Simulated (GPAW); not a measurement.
**NaLiZnS2 (P3m1): the Zn K absorption edge**

Aim: the near-edge shape at the Zn K edge of NaLiZnS2 (P3m1), and what the core hole does to it.

Calculated with GPAW 26.7.0; X-ray absorption from dipole matrix elements to empty bands, plane-wave PAW LDA.

## (1) Set-up

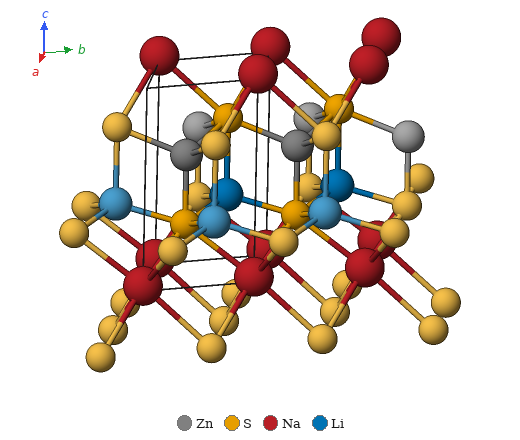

Start, viewed slightly off an axis; zinc grey, sulfur orange, sodium red, lithium blue. 1×2×1 cells are drawn. Some periodic images of atoms are drawn too.

As a file:

```xyz
5
Lattice="3.9821 0.0000 0.0000 -1.9910 3.4486 0.0000 0.0000 0.0000 6.8239" Properties=species:S:1:pos:R:3 pbc="T T T"
Zn    1.9910    1.1495    4.1737
S     1.9910    1.1495    1.8543
S     0.0000    2.2990    5.0074
Na    0.0000    0.0000    0.1785
Li    0.0000    2.2990    2.4337
```

## (2) The field without a hole

A plain self-consistent run shows whether there is a gap, which decides the set-up of the core-hole run.

Input file scf.py:

```python
import numpy as np
from ase import Atoms
from ase.parallel import parprint, paropen
from gpaw import GPAW, PW, FermiDirac, Mixer, MixerDif, setup_paths
from gpaw.test import gen
setup_paths.insert(0, '.')
gen('Zn', name='nch1s', xcname='LDA', corehole=(1, 0, 0), write_xml=True)
from gpaw.mpi import world
world.barrier()

atoms = Atoms('ZnS2NaLi',
    cell=[[3.9820563, 0, 0],
     [-1.99102815, 3.44856191, 0],
     [0, 0, 6.82385]],
    scaled_positions=[[0.66666667, 0.33333333, 0.611634],
     [0.66666667, 0.33333333, 0.271743],
     [0.33333333, 0.66666667, 0.733812],
     [0, 0, 0.026164],
     [0.33333333, 0.66666667, 0.356647]],
    pbc=True)
atoms.calc = calc = GPAW(legacy_gpaw=True, mode=PW(500, force_complex_dtype=True), xc='LDA', setups={0: 'nch1s'},
    kpts={'size': (7, 7, 4), 'gamma': True}, occupations=FermiDirac(0.05),
    charge=0, mixer=Mixer(0.1, 5, 50), maxiter=150,
    convergence={'density': 0.0001, 'eigenstates': 1e-6}, txt='scf.txt')
energy = atoms.get_potential_energy() + calc.get_reference_energy()
ef = calc.get_fermi_level()
out = dict(energy=energy, fermi=ef, forces=atoms.get_forces().tolist())
parprint(f'all-electron energy {energy:.4f} eV, Fermi level {ef:.4f} eV')
ev = np.array([[calc.get_eigenvalues(k, s) for k in range(len(calc.get_ibz_k_points()))] for s in range(calc.get_number_of_spins())])
out['homo'], out['lumo'], out['counts'] = ev[ev < ef].max(), ev[ev > ef].min(), sorted(set((ev < ef).sum((0, 2)).tolist()))
out['filled'] = (ev[:, 0] < ef).sum(1).tolist()
import json
with paropen('out.json', 'w') as f:
    json.dump(out, f)
```

Command:

```bash
$ OMP_NUM_THREADS=1 mpirun -n 4 gpaw python scf.py
```

Numbers of over 12 decimals in the logs are rounded to 6 here.

The log of the run:

```text
Input parameters:
  convergence: {density: 0.0001,
                eigenstates: 1e-06}
  kpts: {gamma: True,
         size: (7, 7, 4)}
  maxiter: 150
  mixer: {backend: pulay,
          beta: 0.1,
          method: separate,
          nmaxold: 5,
          weight: 50}
  mode: {ecut: 500.0,
         force_complex_dtype: True,
         name: pw}
  occupations: {fixmagmom: False,
                name: fermi-dirac,
                width: 0.05}
  setups: {0: nch1s}

Initialize ...

[... PAW data sets ...]

Reference energy: -75035.386931  # eV

Spin-paired calculation

[... convergence settings ...]
Symmetries present (total): 2
  [... symmetry matrices ...]

196 k-points: 7 x 7 x 4 Monkhorst-Pack grid + [0.000000,0.000000,1/8]
60 k-points in the irreducible part of the Brillouin zone
       k-points in crystal coordinates                weights
   0:     0.00000000    0.00000000    0.00000000          1/196
   1:     0.00000000    0.00000000    0.25000000          2/196
   2:     0.00000000    0.00000000    0.50000000          1/196
   3:     0.00000000    0.14285714   -0.25000000          2/196
   4:     0.00000000    0.14285714    0.00000000          2/196
   5:     0.00000000    0.14285714    0.25000000          2/196
   6:     0.00000000    0.14285714    0.50000000          2/196
   7:     0.00000000    0.28571429   -0.25000000          2/196
   8:     0.00000000    0.28571429    0.00000000          2/196
   9:     0.00000000    0.28571429    0.25000000          2/196
          ...
  59:     0.42857143    0.42857143    0.50000000          4/196

Wave functions: Plane wave expansion
  Cutoff energy: 500.000 eV
  Number of coefficients (min, max): 2362, 2400
  Pulay-stress correction: 0.000000 eV/Ang^3 (de/decut=0.000000)
  Using FFTW library
  Wavefunction extrapolation:
    Improved wavefunction reuse through dual PAW basis

Occupation numbers: Fermi-Dirac:
  width: 0.0500  # eV

Eigensolver
   Davidson(niter=2)

Densities:
  Coarse grid: 21*21*36 grid
  Fine grid: 42*42*72 grid
  Total Charge: 0.000000

Density mixing:
  Method: separate
  Backend: pulay
  Linear mixing parameter: 0.1
  old densities: 5
  Width of damping distribution: 1.1
  Damping of long wavelength oscillations: 50

[... Hamiltonian set-up ...]
Number of atoms: 5
Number of atomic orbitals: 28
Number of bands in calculation: 24
Number of valence electrons: 32
Bands to converge: occupied

... initialized

Initializing position-dependent things.

Density initialized from atomic densities
Creating initial wave functions:
  24 bands from LCAO basis set

         S

             Zn
         Li
             S

       Na

Atomic positions and initial magnetic moments

Positions:
   0 Zn     1.991028    1.149521    4.173699    ( 0.0000,  0.0000,  0.0000)
   1 S      1.991028    1.149521    1.854333    ( 0.0000,  0.0000,  0.0000)
   2 S     -0.000000    2.299041    5.007423    ( 0.0000,  0.0000,  0.0000)
   3 Na     0.000000    0.000000    0.178539    ( 0.0000,  0.0000,  0.0000)
   4 Li    -0.000000    2.299041    2.433706    ( 0.0000,  0.0000,  0.0000)

Unit cell:
           periodic     x           y           z      points  spacing
  1. axis:    yes    3.982056    0.000000    0.000000    21     0.1642
  2. axis:    yes   -1.991028    3.448562    0.000000    21     0.1642
  3. axis:    yes    0.000000    0.000000    6.823850    36     0.1896

  Lengths:   3.982056   3.982056   6.823850
  Angles:   90.000000  90.000000 120.000000

Effective grid spacing dv^(1/3) = 0.1807

iter:   1   -21.162987
iter:   2   -20.900440   -0.97  -1.15
iter:   3   -20.306084   -1.21  -1.22
iter:   4   -20.285659   -1.85  -1.47
iter:   5   -20.285988   -1.92  -1.57
iter:   6   -20.246693   -2.65  -2.10
iter:   7   -20.242849   -2.94  -2.23
iter:   8   -20.242801c  -4.50  -2.66
iter:   9   -20.242480c  -4.76  -2.76
iter:  10   -20.242327c  -4.92  -3.07
iter:  11   -20.242318c  -6.28c -3.43
iter:  12   -20.242306c  -5.49  -3.48
iter:  13   -20.242300c  -6.51c -3.91
iter:  14   -20.242300c  -7.76c -4.05c

Converged after 14 iterations.

Dipole moment: (0.529064, -0.305455, -1.940029) |e|*Ang

Energy contributions relative to reference atoms: (reference = -75035.386931)

Kinetic:        +18.277187
Potential:      -17.054705
External:        +0.000000
XC:             -21.483221
Entropy (-ST):   -0.000000
Local:           +0.018439
SIC:             +0.000000
--------------------------
Free energy:    -20.242300
Extrapolated:   -20.242300

Showing only first 2 kpts
 Kpt  Band  Eigenvalues  Occupancy
  0    14      2.14345    2.00000
  0    15      2.14345    2.00000
  0    16      3.70527    0.00000
  0    17      6.74819    0.00000

  1    14      2.10635    2.00000
  1    15      2.10635    2.00000
  1    16      4.17861    0.00000
  1    17      6.97533    0.00000

Fermi level: 2.96822

Gap: 1.562 eV
Transition (v -> c):
  (s=0, k=0, n=15, [0.00, 0.00, 0.00]) -> (s=0, k=0, n=16, [0.00, 0.00, 0.00])
No difference between direct/indirect transitions

Forces in eV/Ang:
  0 Zn    0.00000   -0.00000   -0.05885
  1 S     0.00000    0.00000    0.23535
  2 S     0.00000   -0.00000   -0.24201
  3 Na    0.00000   -0.00000    0.03887
  4 Li    0.00000   -0.00000    0.01546
Scalar-relativistic atomic LDA calculation for Zn (Zinc, Z=30)
Core hole in 1s state (1s occupation: 2.0)
600 radial gridpoints.
|------------------------------------------------|
|------------------------------------------------|
[... the atom generator's iteration count ...]

Energy contributions:
-------------------------
Kinetic:    +1820.136505
XC:           -68.759408
Potential:  -3544.299429
-------------------------
Total:      -1792.922333

state      eigenvalue         ekin         rmax
-----------------------------------------------
1s^2.0 :  -349.206168   449.580746        0.033
2s^2.0 :   -42.473795    85.129008        0.190
2p^6.0 :   -36.877768    83.147768        0.152
3s^2.0 :    -4.724967    18.930386        0.589
3p^6.0 :    -3.060180    16.736648        0.592
3d^10.0:    -0.383140    11.061255        0.564
4s^2.0 :    -0.228494     1.468588        2.078
4p^0.0 :    -0.045217     0.573191        3.031
-----------------------------------------------
(units: Bohr and Hartree)

Generating PAW setup
Kinetic energy of the core from tauc = 1724.019189
Cutoffs:
rc(s)=2.430
rc(p)=2.400
rc(d)=2.230
rc(vbar)=2.260
rc(comp)=2.200
rc(nct)=2.430

Kinetic energy of the core states: 1706.586777
Charge: 0.0
Core electrons: 18.0
Valence electrons: 12.0
Pseudo-core charge: 0.107007
Shape function alpha=2.066
Pseudo-electron charge 3.914685
state    eigenvalue         norm
--------------------------------
4s(2) :    -0.228494     1.130383
*s    :     0.771506
4p(0) :    -0.045217     1.008310
*p    :     0.954783
3d(10):    -0.383140     0.154691
*d    :     0.616860
--------------------------------

Diagonalizing with gridspacing h=0.050

state   all-electron     PAW
-------------------------------
4s:      -0.228494    -0.228671
4p:      -0.045217    -0.045275
3d:      -0.383140    -0.383726
*f:                    0.072913
-------------------------------
all-electron energy -75055.6292 eV, Fermi level 2.9682 eV
```

The job ended after 15 s (4 MPI ranks of Intel Xeon Platinum 8488C (Sapphire Rapids), shared host; peak memory 0.22 GiB).

The mesh shows a gap of 1.56 eV, so the hole is first treated in a charged cell, without the excited electron.

## (3) Spectrum without a core hole, Zn atom 1

Without a hole the spectrum is the empty density of states of the right symmetry on the absorber, weighted by matrix elements. It needs only the small cell and serves as the baseline. The data set with a hole of occupation 0 only carries the core orbital.

The absorber has 1 S at 2.32 Å and 3 S at 2.45 Å (distorted tetrahedral, site symmetry 3m).

Input file xas.py:

```python
import numpy as np
from ase import Atoms
from ase.parallel import parprint, paropen
from gpaw import GPAW, PW, FermiDirac, Mixer, MixerDif, setup_paths
from gpaw.test import gen
setup_paths.insert(0, '.')
gen('Zn', name='nch1s', xcname='LDA', corehole=(1, 0, 0), write_xml=True)
from gpaw.mpi import world
world.barrier()

atoms = Atoms('ZnS2NaLi',
    cell=[[3.9820563, 0, 0],
     [-1.99102815, 3.44856191, 0],
     [0, 0, 6.82385]],
    scaled_positions=[[0.66666667, 0.33333333, 0.611634],
     [0.66666667, 0.33333333, 0.271743],
     [0.33333333, 0.66666667, 0.733812],
     [0, 0, 0.026164],
     [0.33333333, 0.66666667, 0.356647]],
    pbc=True)
atoms.calc = calc = GPAW(legacy_gpaw=True, mode=PW(500, force_complex_dtype=True), xc='LDA', setups={0: 'nch1s'},
    kpts={'size': (7, 7, 4), 'gamma': True}, occupations=FermiDirac(0.02),
    charge=0, mixer=Mixer(0.1, 5, 50), maxiter=150,
    convergence={'density': 0.0001, 'eigenstates': 1e-6}, txt='scf.txt')
energy = atoms.get_potential_energy() + calc.get_reference_energy()
ef = calc.get_fermi_level()
out = dict(energy=energy, fermi=ef, forces=atoms.get_forces().tolist())
parprint(f'all-electron energy {energy:.4f} eV, Fermi level {ef:.4f} eV')
ev = np.array([[calc.get_eigenvalues(k, s) for k in range(len(calc.get_ibz_k_points()))] for s in range(calc.get_number_of_spins())])
out['homo'], out['lumo'], out['counts'] = ev[ev < ef].max(), ev[ev > ef].min(), sorted(set((ev < ef).sum((0, 2)).tolist()))
out['filled'] = (ev[:, 0] < ef).sum(1).tolist()

from ase.units import Ha
from gpaw.xas import dipole_matrix_elements
nb = int(calc.get_number_of_electrons() / 2) + 59
top, nb = nb, nb + 8 + nb // 12
nscf = calc.fixed_density(kpts={'size': (6, 6, 3), 'gamma': True}, nbands=nb,
    convergence={'bands': top, 'eigenstates': 5e-3}, maxiter=60, txt='nscf.txt')
cell = atoms.cell.array
ops = [cell.T @ U.T @ np.linalg.inv(cell.T) for U in nscf.wfs.kd.symmetry.op_scc]
filled = [16]  # bands filled in the ground state, by spin
E = np.arange(-25, 34, 0.1)
fwhm = np.interp(E, [4, 25], [1.67, 3.5])
Y, X, zero, highest = 0, 0, 1e9, 1e9
for spin in range(nscf.get_number_of_spins()):
    wfs = nscf.wfs
    mine = wfs.bd.get_slice()  # this rank's bands
    A = dipole_matrix_elements(wfs.setups[0])
    eps = np.zeros((wfs.kd.nibzkpts, nb))
    d = np.zeros((3, A.shape[1], wfs.kd.nibzkpts, nb), complex)
    for kpt in wfs.kpt_u:
        if kpt.s == spin and 0 in kpt.P_ani:
            eps[kpt.k, mine] = kpt.eps_n * Ha
            d[:, :, kpt.k, mine] = (kpt.weight * wfs.nspins / 2) ** 0.5 * np.inner(A, kpt.P_ani[0])
    world.sum(eps)
    world.sum(d)
    T = np.einsum('amkn,bmkn->abkn', d, d.conj()).real
    T = sum(np.einsum('ai,ijkn,bj->abkn', R, T, R) for R in ops) / len(ops)
    empty = np.ones_like(eps, bool) & (np.arange(nb) >= filled[spin])
    zero, highest = min(zero, eps[empty].min()), min(highest, eps[:, top - 1].min())
    lines = [(eps, T, empty)] if spin == 0 else lines + [(eps, T, empty)]
for eps, T, empty in lines:
    f = np.einsum('aakn->akn', T).reshape(3, -1)
    x = eps.ravel() - zero
    w = np.interp(x, E, fwhm) / 2.35482
    g = np.exp(-0.5 * ((E[:, None] - x) / w) ** 2) / (w * (2 * np.pi) ** 0.5)
    Y = Y + (f * empty.ravel()) @ g.T
    X = X + (f * ~empty.ravel()) @ g.T
out.update(E=E.round(2).tolist(), xas=Y.tolist(), xes=X.tolist(), zero=zero, valid=highest - zero, nk=len(eps), nb=nb)
for i in range(0, len(E), 10):
    parprint(f'{E[i]:7.2f}', *(f'{v:10.3e}' for v in Y[:, i]))
import json
with paropen('out.json', 'w') as f:
    json.dump(out, f)
```

Command:

```bash
$ OMP_NUM_THREADS=1 mpirun -n 4 gpaw python xas.py
```

The log of the run:

```text
Input parameters:
  convergence: {density: 0.0001,
                eigenstates: 1e-06}
  kpts: {gamma: True,
         size: (7, 7, 4)}
  maxiter: 150
  mixer: {backend: pulay,
          beta: 0.1,
          method: separate,
          nmaxold: 5,
          weight: 50}
  mode: {ecut: 500.0,
         force_complex_dtype: True,
         name: pw}
  occupations: {fixmagmom: False,
                name: fermi-dirac,
[...]
*d    :     0.616860
--------------------------------

Diagonalizing with gridspacing h=0.050

state   all-electron     PAW
-------------------------------
4s:      -0.228494    -0.228671
4p:      -0.045217    -0.045275
3d:      -0.383140    -0.383726
*f:                    0.072913
-------------------------------
all-electron energy -75055.6292 eV, Fermi level 3.1114 eV
[...]
32.00  1.272e-07  1.272e-07  1.573e-07
  33.00  1.332e-07  1.332e-07  1.408e-07
[key lines of the parts left out:]
Converged after 14 iterations.
Dipole moment: (0.529064, -0.305455, -1.940029) |e|*Ang
Free energy:    -20.242300
Fermi level: 3.11138
```

The job ended after 31 s (4 MPI ranks; peak memory 0.29 GiB).

The Zn K spectrum, Zn atom 1, no core hole (energy from the lowest empty level; intensity scaled to a mean of 1 over the first 20 eV; polarised curves are means over the symmetry-equivalent atoms):

```tsv
E (eV)	isotropic	ε ⊥ c	ε ∥ c
-2.0	0.00	0.00	0.00
-0.5	0.01	0.00	0.01
1.0	0.14	0.14	0.14
2.5	0.52	0.55	0.47
4.0	1.17	1.25	0.99
5.5	1.47	1.68	1.05
7.0	0.93	0.89	1.02
8.5	1.00	0.86	1.27
10.0	1.29	1.18	1.51
11.5	1.23	1.29	1.12
13.0	1.18	1.25	1.02
14.5	1.17	1.16	1.19
16.0	1.09	1.08	1.12
17.5	1.03	1.08	0.93
19.0	0.90	0.94	0.82
20.5	0.84	0.86	0.79
22.0	0.90	0.90	0.91
23.5	0.99	0.97	1.02
25.0	1.03	1.02	1.06
26.5	1.10	1.08	1.15
28.0	1.14	1.07	1.28
29.5	1.03	0.91	1.26
31.0	0.88	0.78	1.08
```

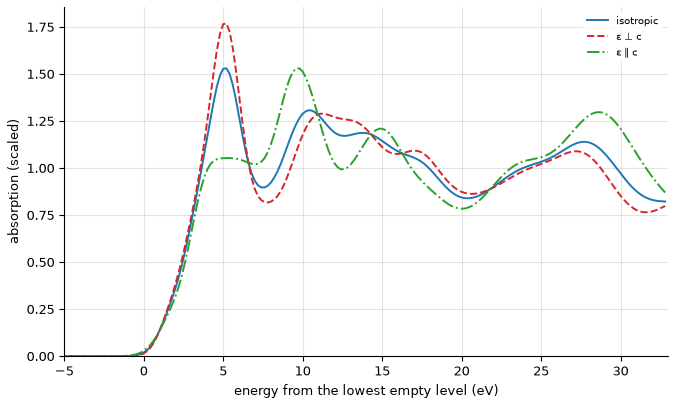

The Zn K edge, Zn atom 1, no core hole: main maxima at 5.2, 10.4 and 27.8 eV.

Main maxima below 30 eV (height): 5.2 eV (1.53), 10.4 eV (1.31) and 27.8 eV (1.14). A K edge sees empty p states on the absorber.

The same matrix elements for filled bands give the Zn K emission of Zn atom 1 (ground-state approximation; energy from the lowest empty level, largest value 1):

```tsv
E (eV)	emission
-24.0	0.00
-22.5	0.00
-21.0	0.00
-19.5	0.00
-18.0	0.00
-16.5	0.00
-15.0	0.01
-13.5	0.10
-12.0	0.08
-10.5	0.00
-9.0	0.01
-7.5	0.03
-6.0	0.12
-4.5	0.61
-3.0	0.92
-1.5	0.16
0.0	0.00
1.5	0.00
3.0	0.00
```

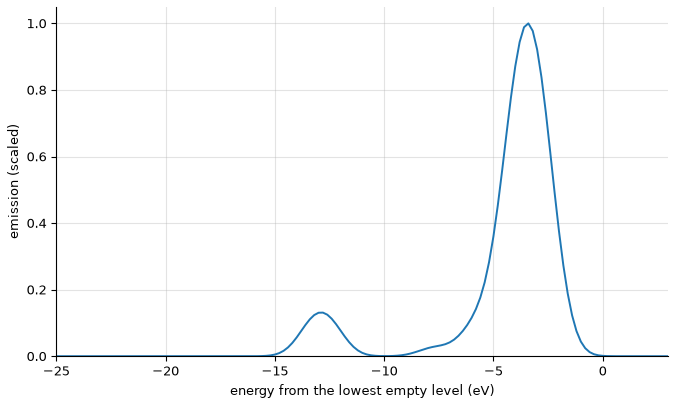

X-ray emission from the filled bands.

Emission maxima: -12.8 eV (0.13) and -3.4 eV (1.00).

## (4) Supercell without a hole, the energy reference

The photon energy needs a difference of total energies, so the cell and mesh of the coming hole run are first run without a hole.

scf.py: that of step 2 with these lines changed.

```diff
@@ -10,14 +10,24 @@
 
-atoms = Atoms('ZnS2NaLi',
-    cell=[[3.9820563, 0, 0],
-     [-1.99102815, 3.44856191, 0],
-     [0, 0, 6.82385]],
-    scaled_positions=[[0.66666667, 0.33333333, 0.611634],
-     [0.66666667, 0.33333333, 0.271743],
-     [0.33333333, 0.66666667, 0.733812],
-     [0, 0, 0.026164],
-     [0.33333333, 0.66666667, 0.356647]],
+atoms = Atoms('Zn3S6Na3Li3',
+    cell=[[0, 0, -6.82385],
+     [5.97308445, 3.44856191, 0],
+     [0, -6.89712383, 0]],
+    scaled_positions=[[0.388366, 0.33333333, 0],
+     [0.388366, 0.66666667, 0.66666667],
+     [0.388366, 0, 0.33333333],
+     [0.728257, 0.33333333, 0],
+     [0.728257, 0.66666667, 0.66666667],
+     [0.728257, 0, 0.33333333],
+     [0.266188, 0, 0.66666667],
+     [0.266188, 0.33333333, 0.33333333],
+     [0.266188, 0.66666667, 0],
+     [0.973836, 0, 0],
+     [0.973836, 0.33333333, 0.66666667],
+     [0.973836, 0.66666667, 0.33333333],
+     [0.643353, 0, 0.66666667],
+     [0.643353, 0.33333333, 0.33333333],
+     [0.643353, 0.66666667, 0]],
     pbc=True)
 atoms.calc = calc = GPAW(legacy_gpaw=True, mode=PW(500, force_complex_dtype=True), xc='LDA', setups={0: 'nch1s'},
-    kpts={'size': (7, 7, 4), 'gamma': True}, occupations=FermiDirac(0.05),
+    kpts={'size': (3, 3, 3), 'gamma': True}, occupations=FermiDirac(0.02),
     charge=0, mixer=Mixer(0.1, 5, 50), maxiter=150,
```

Command:

```bash
$ OMP_NUM_THREADS=1 mpirun -n 4 gpaw python scf.py
```

The log of the run:

```text
Input parameters:
  convergence: {density: 0.0001,
                eigenstates: 1e-06}
  kpts: {gamma: True,
         size: (3, 3, 3)}
  maxiter: 150
  mixer: {backend: pulay,
          beta: 0.1,
          method: separate,
          nmaxold: 5,
          weight: 50}
  mode: {ecut: 500.0,
         force_complex_dtype: True,
         name: pw}
  occupations: {fixmagmom: False,
                name: fermi-dirac,
[...]
*s    :     0.771506
4p(0) :    -0.045217     1.008310
*p    :     0.954783
3d(10):    -0.383140     0.154691
*d    :     0.616860
--------------------------------

Diagonalizing with gridspacing h=0.050

state   all-electron     PAW
-------------------------------
4s:      -0.228494    -0.228671
4p:      -0.045217    -0.045275
3d:      -0.383140    -0.383726
*f:                    0.072913
-------------------------------
all-electron energy -225166.8814 eV, Fermi level 3.1126 eV
[key lines of the parts left out:]
Converged after 15 iterations.
Dipole moment: (-0.000001, 0.000001, -5.818189) |e|*Ang
Free energy:    -60.720630
Fermi level: 3.11262
```

Wall time 38 s (4 MPI ranks); peak memory 0.34 GiB.

Reference energy: -225166.881 eV with the cores included.

(Continued in part 2 of 3.)

[Banner, clock and machine lines of the logs are left out without a mark of their own.]

[Logs are printed without paths, hosts, clocks, repeated set-up lines and the standing remarks that a program may print on its own settings, such as how far it seeks lower states.]

[Hosts, paths, dates, database ids (printed as entryN), source tags and the programs' standing remarks are cut or masked in the printed files.]

[Lists of maxima count a maximum above −3 eV only where it reaches 4 % of the highest in the window and stands out from its surroundings by 2 % of it (1.5 % where it reaches 55 %); shoulders and weaker maxima are passed over, and of the rest the first, up to two pre-edge ones and the few strongest are named.]
